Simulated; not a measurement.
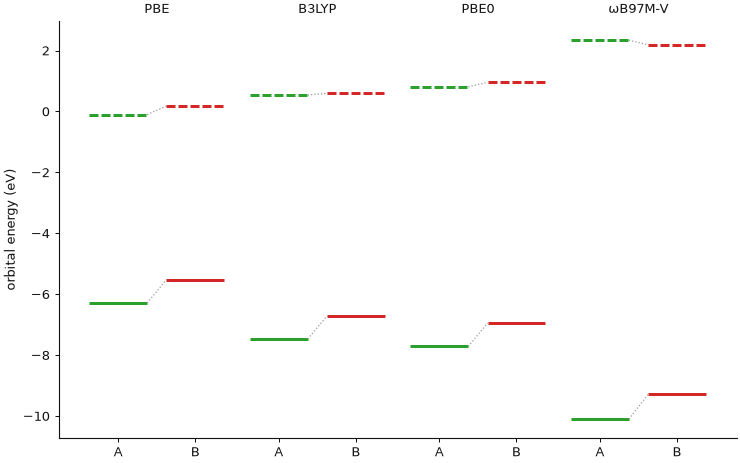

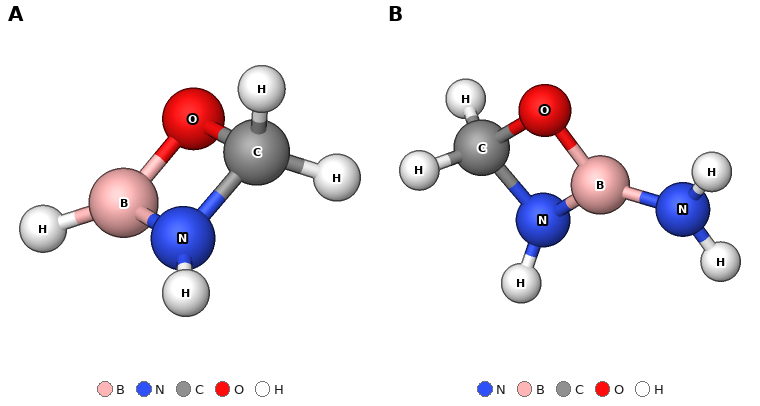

One change: A, CH₄BNO (SMILES B1NCO1), becomes B, CH₅BN₂O (SMILES NB1NCO1). H on B is replaced by NH₂. HOMO (solid) and LUMO (dashed) computed in def2-TZVPP at PBE0-D4/def2-TZVP geometries, both minima by their frequencies, gas phase. Empty levels above zero depend strongly on the basis.

What does the change do to HOMO and LUMO?

PBE: the HOMO rises by 0.76 eV, the LUMO rises by 0.28 eV, and the separation goes from 6.19 to 5.70 eV. B3LYP: the HOMO rises by 0.75 eV, the LUMO rises by 0.06 eV, and the separation goes from 8.01 to 7.31 eV. PBE0: the HOMO rises by 0.77 eV, the LUMO rises by 0.15 eV, and the separation goes from 8.53 to 7.90 eV. ωB97M-V: the HOMO rises by 0.81 eV, the LUMO falls by 0.15 eV, and the separation goes from 12.44 to 11.48 eV.

Do the functionals agree on the effect?

Not on every direction; the HOMO shift lies between 0.75 and 0.81 eV and the LUMO shift between −0.15 and 0.28 eV, while the separations themselves differ by up to 6.3 eV between functionals.
